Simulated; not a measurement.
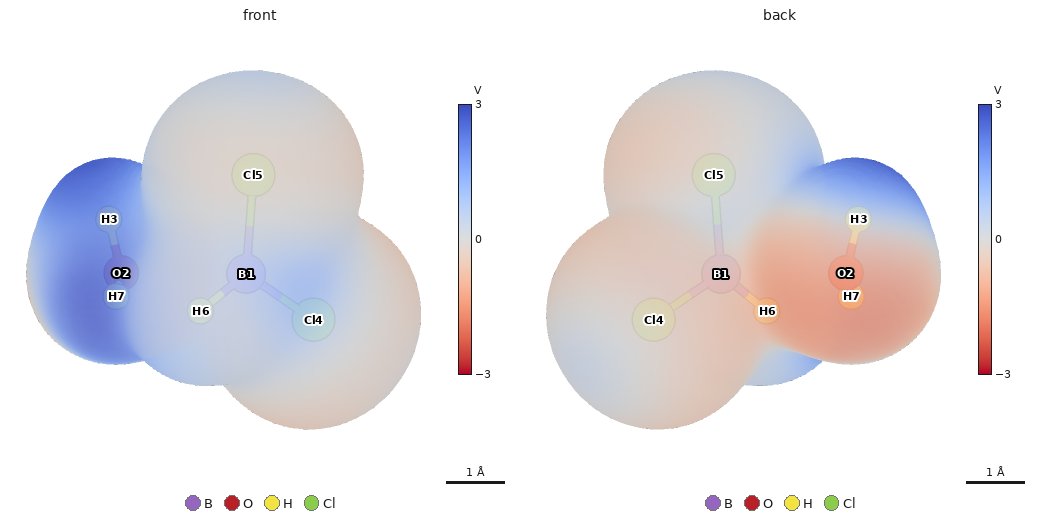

Figure. BCl₂H···H₂O. The electrostatic potential painted on the density surface at 0.002 e/bohr³, seen from the front and from behind; red is negative and blue positive.

Not at a stationary point (largest force 0.7 eV/Å).

The calculation used RKS PBE-D4/6-31G* in the program.

```yaml
atoms:
  - { symbol: B, position_ang: [0.1232, 0.4828, -0.4566] }
  - { symbol: O, position_ang: [0.0779, -0.0288, 2.0921] }
  - { symbol: H, position_ang: [-0.8674, -0.2854, 2.1239] }
  - { symbol: Cl, position_ang: [1.5663, -0.3179, -1.0379] }
  - { symbol: Cl, position_ang: [-1.4830, -0.1059, -0.8974] }
  - { symbol: H, position_ang: [0.2130, 1.5368, 0.0995] }
  - { symbol: H, position_ang: [0.0370, 0.9363, 1.8619] }
```

### Where is the surface potential most negative and most positive?

The most negative region (about −1.4 V, or −32 kcal/mol for a unit charge) lies over O2, the most positive (about +2.6 V, or +60 kcal/mol for a unit charge) over H3. Cl4 shows a σ-hole: about +0.3 V at the tip opposite its bond, against about −0.4 V, or −9 kcal/mol for a unit charge on its flanks. Cl5 shows a σ-hole: about +0.4 V, or +9 kcal/mol for a unit charge at the tip opposite its bond, against about 0.0 V on its flanks. O2 is a likely acceptor of a hydrogen bond.

Timing: the PBE-D4/6-31G* relaxation behind this (7 atoms in its input) took 20 s of wall time on one thread of Arm Neoverse V2, with a peak memory of 0.14 GiB. The command was `dft run input.yaml --threads 1 --pin off --max-ram 2048MiB --backend cpu --events-out ev --progress --plain --runs-dir out`. The host was shared with other jobs. The program was a development build.
